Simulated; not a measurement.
# 1T-MgCl₂ 5 layers: how its atoms lie

1T-MgCl₂ 5 layers; a = 3.623 Å in the plane. The picture shows the structure after relaxing cell and atoms with PBE with D3(BJ) dispersion.

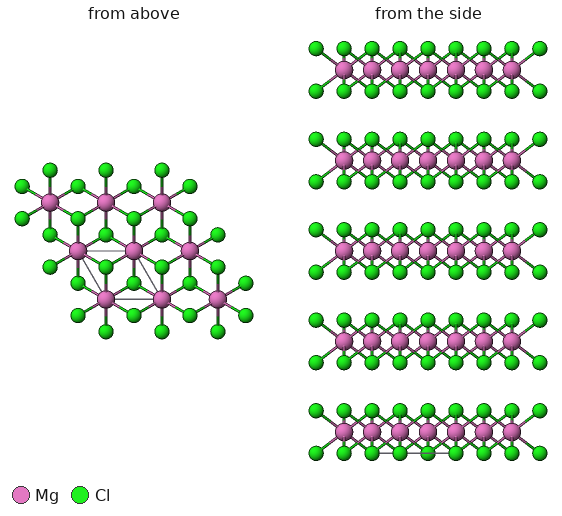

Five layers lie on one another. The gap between them, from the highest nuclei of one to the lowest of the next, measures 3.11 Å, and no bonds cross it. The closest atoms on its two sides are 3.75 Å apart. Around each Mg lie six Cl, at the corners of an octahedron, 2.50–2.51 Å away. Seen from above, the upper and lower neighbours of Mg show at different places, turned by about 60°, which tells the octahedron from a prism.

Cost of the run (cell relaxation, PBE-D3(BJ), MgCl2, 15 atoms, k-mesh 12×12×1, cutoff 420 eV): 3.6 min of wall time on 4 threads of Arm Neoverse V2, shared host.
